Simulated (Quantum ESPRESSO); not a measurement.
# AlP, zinc blende or diamond type, strained in the (001) plane: a series in biaxial strain in the plane, part 3 of 6

Wanted: a table for AlP, zinc blende or diamond type, strained in the (001) plane against biaxial strain in the plane, and what can be fitted to it.

Quantum ESPRESSO 7.5; plane-wave DFT, PBE, GBRV ultrasoft pseudopotentials.

So far. Step 2 (Variable-cell relaxation of the reference):  The last row is no step: it is a fresh SCF in the final cell with a new plane-wave basis, +0 meV from the row before. Step 3 (Relaxing cell and ions, -4 %):  The last row is no step: it is a fresh SCF in the final cell with a new plane-wave basis, -0 meV from the row before.

The structure was built from a prototype and need not be the compound's stable phase.

## Step 5: Complex bands with pwcond.x, -4 %

Level of this step: complex band structure by pwcond; plane-wave DFT, PBE, GBRV ultrasoft pseudopotentials (Quantum ESPRESSO).

pwcond with ikind = 0 solves for the decaying states at each energy.

The input, m0.cbs.in:

```
&inputcond
  outdir = './out'
  prefixl = 'm0.scf'
  band_file = 'm0.cbs'
  ikind = 0
  ewind = 4.0
  epsproj = 1e-05
  nz1 = 7
  energy0 = 4.0
  denergy = -0.1
/
3
  0.00000000 0.00000000 1.00000000
  0.50000000 0.00000000 1.00000000
  0.50000000 0.50000000 1.00000000
51
```

Launch:

```bash
$ OMP_NUM_THREADS=1 mpirun -n 4 pwcond.x -in m0.cbs.in > m0.cbs.out
```

What it wrote:

```text
[banner, memory and clock lines left out]
Program PWCOND v.7.5 starts

          URL

     ./out/m0.scf.save/

     IMPORTANT: XC functional enforced from input :
     Exchange-correlation= PBE
                           (   1   4   3   4   0   0   0)
     Any further DFT definition will be discarded
     Please, verify this is what you really want

     Reading collected, re-writing distributed wavefunctions

===== INPUT FILE containing the left lead =====

     GEOMETRY:

     lattice parameter (alat)  =       7.0653  a.u.
     the volume                =     538.3366 (a.u.)^3
     the cross section         =      49.9187 (a.u.)^2
     l of the unit cell        =       1.5264 (alat)
     number of atoms/cell      =            4
     number of atomic types    =            2

     crystal axes: (cart. coord. in units of alat)
               a(1) = (  1.0000  0.0000  0.0000 )
               a(2) = (  0.0000  1.0000  0.0000 )
               a(3) = (  0.0000  0.0000  1.5264 )

   Cartesian axes

     site n.     atom                  positions (alat units)
          1        Al     tau(  1)=(  0.0000  0.0000  1.5264  )
          2        P      tau(  2)=(  0.5000  0.0000  0.3816  )
          3        Al     tau(  3)=(  0.5000  0.5000  0.7632  )
          4        P      tau(  4)=(  0.0000  0.5000  1.1448  )

     nr1s                      =           30
     nr2s                      =           30
     nr3s                      =           45
     nr1sx                     =           30
     nr2sx                     =           30
     nr3sx                     =           45
     nr1                       =           32
     nr2                       =           32
     nr3                       =           50
     nr1x                      =           32
     nr2x                      =           32
     nr3x                      =           50

 _______________________________
  Radii of nonlocal spheres:

     type       ibeta     ang. mom.          radius (alat units)
       Al         1         0                    0.2716
       Al         2         1                    0.2716
       Al         3         2                    0.2716
       P          1         0                    0.2130
       P          2         0                    0.2130
       P          3         1                    0.2130
       P          4         1                    0.2130
       P          5         2                    0.2130
       P          6         2                    0.2130
----- General information -----

----- Complex band structure calculation -----

     nrx                       =           30
     nry                       =           30
     nz1                       =            7

     energy0               =         4.0E+00
     denergy               =        -1.0E-01
     nenergy               =         51
     ecut2d                =         4.0E+01
     ewind                 =         4.0E+00
     epsproj               =         1.0E-05

     number of k_|| points=    3
                       cryst. coord.
        k(    1) = (   0.0000000   0.0000000), wk =   0.3333333
        k(    2) = (   0.5000000   0.0000000), wk =   0.3333333
        k(    3) = (   0.5000000   0.5000000), wk =   0.3333333
----- Information about left lead -----

     nocros                   =            9
     noins                    =           45
     norb                     =           63
     norbf                    =           63
     nrz                      =           45

      iorb      type   ibeta   ang. mom.   m       position (alat)
        1        1       1        0        1   taunew(   1)=(  0.0000  0.0000  0.0000)
        2        1       2        1        1   taunew(   2)=(  0.0000  0.0000  0.0000)
        3        1       2        1        2   taunew(   3)=(  0.0000  0.0000  0.0000)
        4        1       2        1        3   taunew(   4)=(  0.0000  0.0000  0.0000)
        5        1       3        2        1   taunew(   5)=(  0.0000  0.0000  0.0000)
        6        1       3        2        2   taunew(   6)=(  0.0000  0.0000  0.0000)
        7        1       3        2        3   taunew(   7)=(  0.0000  0.0000  0.0000)
        8        1       3        2        4   taunew(   8)=(  0.0000  0.0000  0.0000)
        9        1       3        2        5   taunew(   9)=(  0.0000  0.0000  0.0000)
       10        2       1        0        1   taunew(  10)=(  0.5000  0.0000  0.3816)
       11        2       2        0        1   taunew(  11)=(  0.5000  0.0000  0.3816)
       12        2       3        1        1   taunew(  12)=(  0.5000  0.0000  0.3816)
       13        2       3        1        2   taunew(  13)=(  0.5000  0.0000  0.3816)
       14        2       3        1        3   taunew(  14)=(  0.5000  0.0000  0.3816)
       15        2       4        1        1   taunew(  15)=(  0.5000  0.0000  0.3816)
       16        2       4        1        2   taunew(  16)=(  0.5000  0.0000  0.3816)
       17        2       4        1        3   taunew(  17)=(  0.5000  0.0000  0.3816)
       18        2       5        2        1   taunew(  18)=(  0.5000  0.0000  0.3816)
       19        2       5        2        2   taunew(  19)=(  0.5000  0.0000  0.3816)
       20        2       5        2        3   taunew(  20)=(  0.5000  0.0000  0.3816)
       21        2       5        2        4   taunew(  21)=(  0.5000  0.0000  0.3816)
       22        2       5        2        5   taunew(  22)=(  0.5000  0.0000  0.3816)
       23        2       6        2        1   taunew(  23)=(  0.5000  0.0000  0.3816)
       24        2       6        2        2   taunew(  24)=(  0.5000  0.0000  0.3816)
       25        2       6        2        3   taunew(  25)=(  0.5000  0.0000  0.3816)
       26        2       6        2        4   taunew(  26)=(  0.5000  0.0000  0.3816)
       27        2       6        2        5   taunew(  27)=(  0.5000  0.0000  0.3816)
       28        1       1        0        1   taunew(  28)=(  0.5000  0.5000  0.7632)
       29        1       2        1        1   taunew(  29)=(  0.5000  0.5000  0.7632)
       30        1       2        1        2   taunew(  30)=(  0.5000  0.5000  0.7632)
       31        1       2        1        3   taunew(  31)=(  0.5000  0.5000  0.7632)
       32        1       3        2        1   taunew(  32)=(  0.5000  0.5000  0.7632)
       33        1       3        2        2   taunew(  33)=(  0.5000  0.5000  0.7632)
       34        1       3        2        3   taunew(  34)=(  0.5000  0.5000  0.7632)
       35        1       3        2        4   taunew(  35)=(  0.5000  0.5000  0.7632)
       36        1       3        2        5   taunew(  36)=(  0.5000  0.5000  0.7632)
[...]
42        2       4        1        1   taunew(  42)=(  0.0000  0.5000  1.1448)
       43        2       4        1        2   taunew(  43)=(  0.0000  0.5000  1.1448)
       44        2       4        1        3   taunew(  44)=(  0.0000  0.5000  1.1448)
       45        2       5        2        1   taunew(  45)=(  0.0000  0.5000  1.1448)
       46        2       5        2        2   taunew(  46)=(  0.0000  0.5000  1.1448)
       47        2       5        2        3   taunew(  47)=(  0.0000  0.5000  1.1448)
       48        2       5        2        4   taunew(  48)=(  0.0000  0.5000  1.1448)
       49        2       5        2        5   taunew(  49)=(  0.0000  0.5000  1.1448)
       50        2       6        2        1   taunew(  50)=(  0.0000  0.5000  1.1448)
       51        2       6        2        2   taunew(  51)=(  0.0000  0.5000  1.1448)
       52        2       6        2        3   taunew(  52)=(  0.0000  0.5000  1.1448)
       53        2       6        2        4   taunew(  53)=(  0.0000  0.5000  1.1448)
       54        2       6        2        5   taunew(  54)=(  0.0000  0.5000  1.1448)
       55        1       1        0        1   taunew(  55)=(  0.0000  0.0000  1.5264)
       56        1       2        1        1   taunew(  56)=(  0.0000  0.0000  1.5264)
       57        1       2        1        2   taunew(  57)=(  0.0000  0.0000  1.5264)
       58        1       2        1        3   taunew(  58)=(  0.0000  0.0000  1.5264)
       59        1       3        2        1   taunew(  59)=(  0.0000  0.0000  1.5264)
       60        1       3        2        2   taunew(  60)=(  0.0000  0.0000  1.5264)
       61        1       3        2        3   taunew(  61)=(  0.0000  0.0000  1.5264)
       62        1       3        2        4   taunew(  62)=(  0.0000  0.0000  1.5264)
       63        1       3        2        5   taunew(  63)=(  0.0000  0.0000  1.5264)
    k slab    z(k)  z(k+1)     crossing(iorb=1,norb)
    1   0.0000 0.0339 0.0339   111111111000000000000000000000000000000000000000000000000000000
    2   0.0339 0.0678 0.0339   111111111000000000000000000000000000000000000000000000000000000
    3   0.0678 0.1018 0.0339   111111111000000000000000000000000000000000000000000000000000000
    4   0.1018 0.1357 0.0339   111111111000000000000000000000000000000000000000000000000000000
    5   0.1357 0.1696 0.0339   111111111111111111111111111000000000000000000000000000000000000
    6   0.1696 0.2035 0.0339   111111111111111111111111111000000000000000000000000000000000000
    7   0.2035 0.2374 0.0339   111111111111111111111111111000000000000000000000000000000000000
    8   0.2374 0.2714 0.0339   111111111111111111111111111000000000000000000000000000000000000
    9   0.2714 0.3053 0.0339   111111111111111111111111111000000000000000000000000000000000000
   10   0.3053 0.3392 0.0339   000000000111111111111111111000000000000000000000000000000000000
   11   0.3392 0.3731 0.0339   000000000111111111111111111000000000000000000000000000000000000
   12   0.3731 0.4070 0.0339   000000000111111111111111111000000000000000000000000000000000000
   13   0.4070 0.4410 0.0339   000000000111111111111111111000000000000000000000000000000000000
   14   0.4410 0.4749 0.0339   000000000111111111111111111000000000000000000000000000000000000
   15   0.4749 0.5088 0.0339   000000000111111111111111111111111111000000000000000000000000000
   16   0.5088 0.5427 0.0339   000000000111111111111111111111111111000000000000000000000000000
   17   0.5427 0.5766 0.0339   000000000111111111111111111111111111000000000000000000000000000
   18   0.5766 0.6105 0.0339   000000000111111111111111111111111111000000000000000000000000000
   19   0.6105 0.6445 0.0339   000000000000000000000000000111111111000000000000000000000000000
   20   0.6445 0.6784 0.0339   000000000000000000000000000111111111000000000000000000000000000
   21   0.6784 0.7123 0.0339   000000000000000000000000000111111111000000000000000000000000000
   22   0.7123 0.7462 0.0339   000000000000000000000000000111111111000000000000000000000000000
   23   0.7462 0.7801 0.0339   000000000000000000000000000111111111000000000000000000000000000
   24   0.7801 0.8141 0.0339   000000000000000000000000000111111111000000000000000000000000000
   25   0.8141 0.8480 0.0339   000000000000000000000000000111111111000000000000000000000000000
   26   0.8480 0.8819 0.0339   000000000000000000000000000111111111000000000000000000000000000
   27   0.8819 0.9158 0.0339   000000000000000000000000000111111111000000000000000000000000000
   28   0.9158 0.9497 0.0339   000000000000000000000000000111111111111111111111111111000000000
   29   0.9497 0.9837 0.0339   000000000000000000000000000111111111111111111111111111000000000
   30   0.9837 1.0176 0.0339   000000000000000000000000000111111111111111111111111111000000000
   31   1.0176 1.0515 0.0339   000000000000000000000000000111111111111111111111111111000000000
   32   1.0515 1.0854 0.0339   000000000000000000000000000000000000111111111111111111000000000
   33   1.0854 1.1193 0.0339   000000000000000000000000000000000000111111111111111111000000000
   34   1.1193 1.1533 0.0339   000000000000000000000000000000000000111111111111111111000000000
   35   1.1533 1.1872 0.0339   000000000000000000000000000000000000111111111111111111000000000
   36   1.1872 1.2211 0.0339   000000000000000000000000000000000000111111111111111111000000000
   37   1.2211 1.2550 0.0339   000000000000000000000000000000000000111111111111111111111111111
   38   1.2550 1.2889 0.0339   000000000000000000000000000000000000111111111111111111111111111
   39   1.2889 1.3229 0.0339   000000000000000000000000000000000000111111111111111111111111111
   40   1.3229 1.3568 0.0339   000000000000000000000000000000000000111111111111111111111111111
   41   1.3568 1.3907 0.0339   000000000000000000000000000000000000111111111111111111111111111
   42   1.3907 1.4246 0.0339   000000000000000000000000000000000000000000000000000000111111111
   43   1.4246 1.4585 0.0339   000000000000000000000000000000000000000000000000000000111111111
   44   1.4585 1.4924 0.0339   000000000000000000000000000000000000000000000000000000111111111
   45   1.4924 1.5264 0.0339   000000000000000000000000000000000000000000000000000000111111111
 ngper, shell number =          161          25
 ngper, n2d =          161         124
---  E-Ef =    4.0000000  k =    0.0000000   0.0000000
---  ie =          1  ik =          1
 Nchannels of the left tip =            3
 Right moving states:
   k1(2pi/a)   k2(2pi/a)   E-Ef (eV)
   0.1960112   0.0000000   4.0000000
  -0.2375088  -0.0000000   4.0000000
   0.4940086   0.0000000   4.0000000
 Left moving states:
   k1(2pi/a)   k2(2pi/a)   E-Ef (eV)
  -0.1960112   0.0000000   4.0000000
   0.2375088  -0.0000000   4.0000000
  -0.4940086  -0.0000000   4.0000000

---  E-Ef =    3.9000000  k =    0.0000000   0.0000000
---  ie =          2  ik =          1
 Nchannels of the left tip =            3
 Right moving states:
   k1(2pi/a)   k2(2pi/a)   E-Ef (eV)
   0.1791354   0.0000000   3.9000000
  -0.2649396  -0.0000000   3.9000000
   0.4734391   0.0000000   3.9000000
 Left moving states:
   k1(2pi/a)   k2(2pi/a)   E-Ef (eV)
  -0.1791354   0.0000000   3.9000000
   0.2649396  -0.0000000   3.9000000
  -0.4734391   0.0000000   3.9000000
[... further energies and points left out ...]
---  E-Ef =   -0.9000000  k =    0.5000000   0.5000000
---  ie =         50  ik =          3
 Nchannels of the left tip =            0
 Right moving states:
   k1(2pi/a)   k2(2pi/a)   E-Ef (eV)
 Left moving states:
   k1(2pi/a)   k2(2pi/a)   E-Ef (eV)

---  E-Ef =   -1.0000000  k =    0.5000000   0.5000000
---  ie =         51  ik =          3
 Nchannels of the left tip =            0
 Right moving states:
   k1(2pi/a)   k2(2pi/a)   E-Ef (eV)
 Left moving states:
   k1(2pi/a)   k2(2pi/a)   E-Ef (eV)

Note: The following floating-point exceptions are signalling: IEEE_UNDERFLOW_FLAG IEEE_DENORMAL
Note: The following floating-point exceptions are signalling: IEEE_UNDERFLOW_FLAG IEEE_DENORMAL
Note: The following floating-point exceptions are signalling: IEEE_UNDERFLOW_FLAG IEEE_DENORMAL
Note: The following floating-point exceptions are signalling: IEEE_UNDERFLOW_FLAG IEEE_DENORMAL
```

The job ended after 85 s (4 MPI ranks of Intel Xeon Platinum 8488C (Sapphire Rapids), shared host; peak memory 0.28 GiB; 5.6 min of CPU time).

K across = (0, 0) in the cell's reciprocal vectors; values within 0.0025 1/Å of each other count once, columns are sorted by size at each energy, a dash where no further value was kept. The Im kz of the slowest decaying states by energy, zero at the highest filled level of the SCF mesh:

```
energy (eV)  decay 1 (Å⁻¹)  decay 2 (Å⁻¹)  decay 3 (Å⁻¹)
     -1.000           0.73           1.01           1.70
     -0.500           0.66          0.944           1.66
      0.000          0.008          0.138          0.581
      0.500          0.186          0.242          0.491
      1.000          0.207          0.307          0.378
      1.500          0.203          0.211          0.336
      2.000          0.199          0.343          0.449
      2.500          0.168          0.263          0.333
      3.000          0.103          0.306           1.33
      3.500          0.261           1.28           1.46
      4.000          0.185           1.23           1.42
```

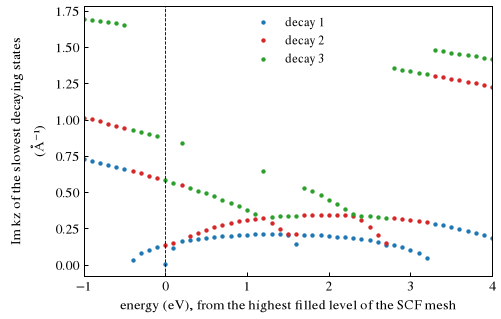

Im kz of the slowest decaying states against energy.

K across = (1/2, 0) in the cell's reciprocal vectors; values within 0.0025 1/Å of each other count once, columns are sorted by size at each energy, a dash where no further value was kept. The Im kz of the slowest decaying states by energy, zero at the highest filled level of the SCF mesh:

```
energy (eV)  decay 1 (Å⁻¹)  decay 2 (Å⁻¹)  decay 3 (Å⁻¹)
     -1.000          0.118          0.615           1.18
     -0.500          0.183          0.361           1.12
      0.000          0.213          0.602           1.07
      0.500          0.223          0.654           1.00
      1.000          0.218          0.663           0.94
      1.500          0.197          0.652          0.869
      2.000          0.152          0.626          0.793
      2.500          0.036          0.589          0.707
      3.000          0.541          0.606           1.69
      3.500          0.476          0.479           1.65
      4.000          0.234          0.401           1.60
```

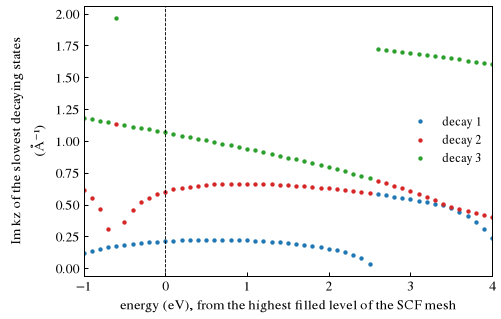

Im kz of the slowest decaying states, plotted against energy.

K across = (1/2, 1/2) in the cell's reciprocal vectors; values within 0.0025 1/Å of each other count once, columns are sorted by size at each energy, a dash where no further value was kept. Im kz of the slowest decaying states against energy, zero at the highest filled level of the SCF mesh:

```
energy (eV)  decay 1 (Å⁻¹)  decay 2 (Å⁻¹)  decay 3 (Å⁻¹)
     -1.000          0.299          0.304           2.06
     -0.500          0.291          0.311           2.02
      0.000          0.264          0.303           1.99
      0.500          0.217          0.282           1.95
      1.000          0.135          0.246           1.91
      1.500          0.188           1.87           2.02
      2.000          0.075           1.83           1.99
      2.500           1.79           1.96           2.04
      3.000           1.75           1.92           2.00
      3.500           1.71           1.89              -
      4.000           0.07           1.67           1.85
```

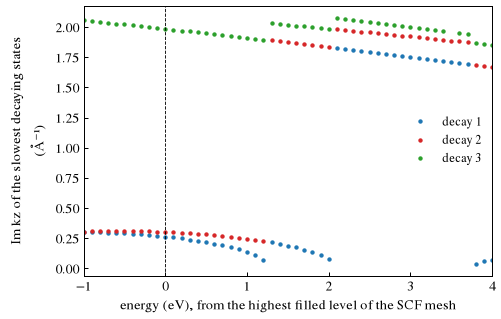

Im kz of the slowest decaying states, plotted against energy.

(Part 3 of 6 ends here.)

[Logs are printed without paths, hosts, clocks, repeated set-up lines and the standing remarks that a program may print on its own settings, such as how far it seeks lower states.]

[Hosts, paths, dates, database ids (printed as entryN), source tags and the programs' standing remarks are cut or masked in the printed files.]

[Maps of the electrostatic potential energy from the unnamed code leave out the sawtooth potential of an applied field or a dipole correction, so their vacuum need not be flat; planar profiles and work functions include it.]
